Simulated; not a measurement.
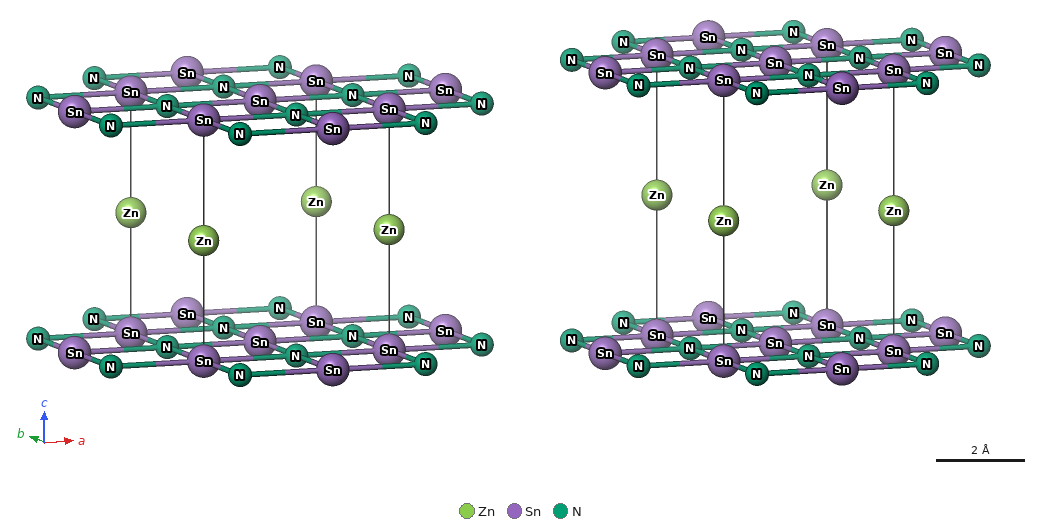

Two geometries of solid ZnSn2N2 (a generated structure, set up in P4/mmm) (coarse preliminary run), drawn at one scale. One is the start of a relaxation, the other its converged end. Style: ball-and-stick. Shown: the cell of the calculation, slightly off an axis.

Theory: DFT PBE, scalar-relativistic, plane waves, PAW. Set-up: plane-wave cutoff 420 eV; k-point mesh 4 × 4 × 4; occupations gaussian; smearing width 0.1 eV; no spin polarisation; cell and atoms relaxed; force threshold 0.04 eV/Å; at most 70 steps.

Question: Which one is relaxed?

Answer: The left one is the relaxed one. Over 6 accepted moves (8 points after the start) the energy falls by 1.632 eV per cell of the calculation. All forces vanish by symmetry, so only the cell relaxes. Pressure: 16.69 GPa at the start and 0.02 GPa at the end. At 2 points the geometry stayed and the basis and grid were re-selected for the new cell (energy shift of 40.4 meV per cell of the calculation at most each time). The atoms keep their places relative to the cell (all moves are under 0.005 Å). The drawn cell changes as follows: a = b 4.174 → 4.550 Å (+9.0 %), c 6.485 → 5.570 Å (−14.1 %); the volume changes by +2.1 %. Near-neighbour distances that change, for instance: N–Sn 2.087 → 2.275 Å. The space group stays P4/mmm (No. 123). The run took 22 s on 1 thread of Intel(R) Xeon(R) 6975P-C (Granite Rapids) (shared host), peak memory 0.47 GiB.

Limits of the set-up: the k-point mesh is coarse for a cell with partly filled bands.
